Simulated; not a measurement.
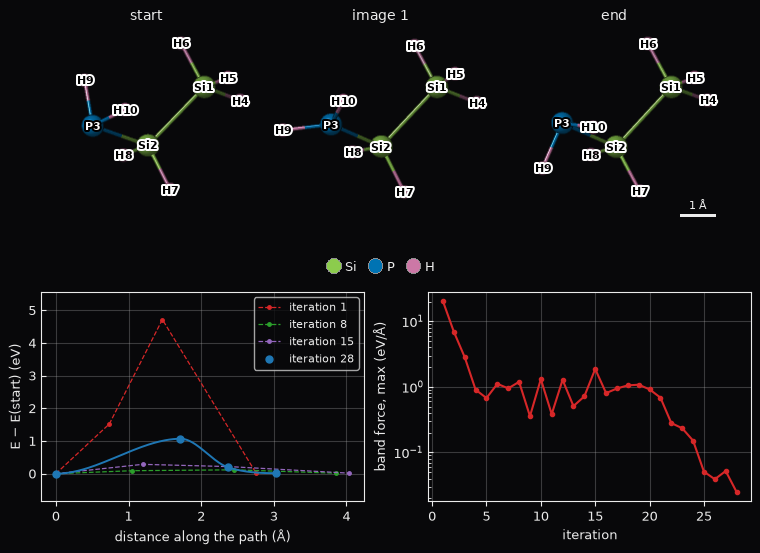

NEB run on Si₂PH₇. Images are numbered from 0 (start) to 3 (end). The plot follows the band through its iterations. Style: ball-and-stick. Shown at a tilt.

Level of theory: RKS B3LYP-D4/def2-SVPD.

Input
```yaml
crystal:
  periodic: [false, false, false]
  atoms:
    - { symbol: Si, position_ang: [-1.231487, 0.692397, -0.673815] }
    - { symbol: Si, position_ang: [0.251197, -1.042955, -0.113346] }
    - { symbol: P, position_ang: [1.950243, -0.356757, 1.254725] }
    - { symbol: H, position_ang: [-2.331535, 0.224112, -1.56759] }
    - { symbol: H, position_ang: [-0.480252, 1.778828, -1.367544] }
    - { symbol: H, position_ang: [-1.831856, 1.251574, 0.572312] }
    - { symbol: H, position_ang: [0.878461, -1.615587, -1.341013] }
    - { symbol: H, position_ang: [-0.468279, -2.14169, 0.596331] }
    - { symbol: H, position_ang: [1.094078, 0.348649, 2.156025] }
    - { symbol: H, position_ang: [2.25253, 0.810329, 0.486915] }
basis:
  gaussian: { orbitals: def2-SVPD }
hamiltonian:
  xc: b3lyp
  dispersion: d4
neb:
  order_check: false
  images: 2
  f_tol: 0.05
  max_iterations: 60
  climbing: true
  final_atoms:
    - { symbol: Si, position_ang: [-1.36813824, 0.72916618, -0.79962432] }
    - { symbol: Si, position_ang: [0.13827295, -0.85473463, 0.06869665] }
    - { symbol: P, position_ang: [1.45859726, 0.18493493, 1.61796459] }
    - { symbol: H, position_ang: [-2.26611516, 0.10733272, -1.81560504] }
    - { symbol: H, position_ang: [-0.61301158, 1.84198536, -1.445921] }
    - { symbol: H, position_ang: [-2.20117997, 1.29541441, 0.29990469] }
    - { symbol: H, position_ang: [0.92249876, -1.48284058, -1.03595003] }
    - { symbol: H, position_ang: [-0.61144427, -1.93234657, 0.77936673] }
    - { symbol: H, position_ang: [2.42456439, -0.86650343, 1.68729815] }
    - { symbol: H, position_ang: [2.19905585, 0.9264916, 0.64686959] }
  initial_path:
    images:
      - { positions_ang: [[-1.231487, 0.692397, -0.673815], [0.251197, -1.042955, -0.113346], [1.950243, -0.356757, 1.254725], [-2.331535, 0.224112, -1.56759], [-0.480252, 1.778828, -1.367544], [-1.831856, 1.251574, 0.572312], [0.878461, -1.615587, -1.341013], [-0.468279, -2.14169, 0.596331], [1.094078, 0.348649, 2.156025], [2.25253, 0.810329, 0.486915]] }
      - { positions_ang: [[-1.27250269, 0.67270246, -0.70268932], [0.22077387, -0.92820299, -0.09468686], [1.80909403, -0.10416019, 1.22689651], [-2.31759592, 0.1508154, -1.59680449], [-0.61460103, 1.7937879, -1.45293884], [-1.95563491, 1.2885058, 0.49494454], [0.90860137, -1.50118547, -1.28939451], [-0.42420321, -2.01304551, 0.64523703], [1.17518617, 0.00965279, 2.41363083], [2.55398232, 0.58002982, 0.35880511]] }
      - { positions_ang: [[-1.31805311, 0.68495885, -0.74462576], [0.18313252, -0.86546286, -0.03400598], [1.64521212, 0.07640379, 1.34797637], [-2.29578931, 0.11188897, -1.67947617], [-0.65885422, 1.81484035, -1.4790645], [-2.0787429, 1.30311927, 0.4041421], [0.92328063, -1.45693667, -1.18770685], [-0.47192496, -1.94326437, 0.70624894], [1.61868164, -0.39539802, 2.25738855], [2.5361576, 0.61875068, 0.41212331]] }
      - { positions_ang: [[-1.36813824, 0.72916618, -0.79962432], [0.13827295, -0.85473463, 0.06869665], [1.45859726, 0.18493493, 1.61796459], [-2.26611516, 0.10733272, -1.81560504], [-0.61301158, 1.84198536, -1.445921], [-2.20117997, 1.29541441, 0.29990469], [0.92249876, -1.48284058, -1.03595003], [-0.61144427, -1.93234657, 0.77936673], [2.42456439, -0.86650343, 1.68729815], [2.19905585, 0.9264916, 0.64686959]] }
```

Launched with:
```bash
dft run input.yaml --threads 2 --pin off --max-ram 3072MiB --backend cpu --events-out ev --progress --plain --runs-dir out
```

### Did the band converge, and can the barrier be trusted?

The run is converged, with reservations. The band converged in 28 iterations. The largest component of the band force went from 20 to 0.025 eV/Å. The climbing image converged on the top of the path. Its curvatures weren't checked. So few images resolve the path coarsely. The first iteration put the highest image at 4.72 eV. Forward barrier 1.07 eV, backward barrier 1.05 eV, with image 1 at the top; the reaction energy is +0.02 eV.

Timing: the B3LYP-D4/def2-SVPD path search behind this (10 atoms in its input) needed 1.8 min of wall time on 2 threads of Intel Xeon 6975P-C (Granite Rapids), with a peak memory of 0.32 GiB. The host was shared with other jobs. The program was a development build.
